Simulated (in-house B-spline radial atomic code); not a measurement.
## At⁵⁺: many-body perturbation calculation

At⁵⁺, core [Xe] 4f14 5d10. Computed at this level: configuration interaction of two valence electrons with many-body perturbation theory for the core (screened one- and two-electron correlation potentials), Breit and QED, no-pair Dirac, B-spline basis (in-house B-spline radial atomic code).

### Input
```
basis_form = 3
Z = 85
core_configuration = [Xe] 4f14 5d10
rms_radius = 5.539118752509976
mass_number = 210
speed_of_light = 137.035999084
box_radius = 12.857
lmax = 6
intervals = 62
virtual_cutoff = 14450.0
```

Launched within a batch (the task file carries these settings):
```bash
python <driver script> task.json out
```

The program writes its results to a structured record and prints no log; tables and figures of this report are taken from that record.

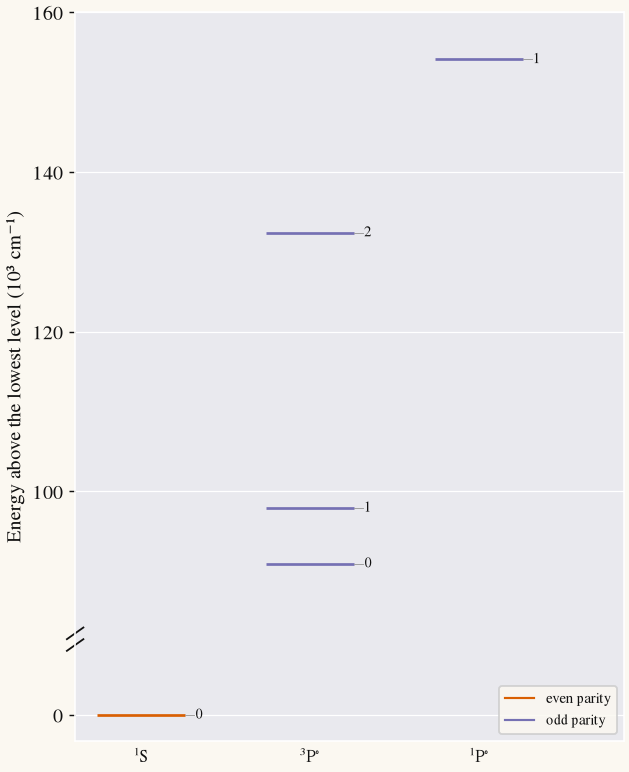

Figure 1. Levels of At⁵⁺, two electrons outside the core [Xe] 4f¹⁴ 5d¹⁰. CI+MBPT: configuration interaction in the frozen-core Dirac–Hartree–Fock potential with screened core-valence correlation, Breit and QED terms; computed with a B-spline radial code. The lowest level is 6s² ¹S₀. The first excited level, 6s 6p ³P°₀, lies at 91,000 cm⁻¹. It is also the lowest level of opposite parity. The ionisation energy is 74.21 eV, against 72.19 eV from CI without core-valence correlation and a tabulated theoretical value of 72.00 eV.

```tsv
Level	E (cm⁻¹)
6s² ¹S₀	0
6s 6p ³P°₀	90,950
6s 6p ³P°₁	97,920
6s 6p ³P°₂	132,400
6s 6p ¹P°₁	154,100
```

### Results in brief

| quantity | value |
| --- | --- |
| outcome | converged |
| hardware | 1 CPU thread, shared host |
| wall time | 2.7 min |
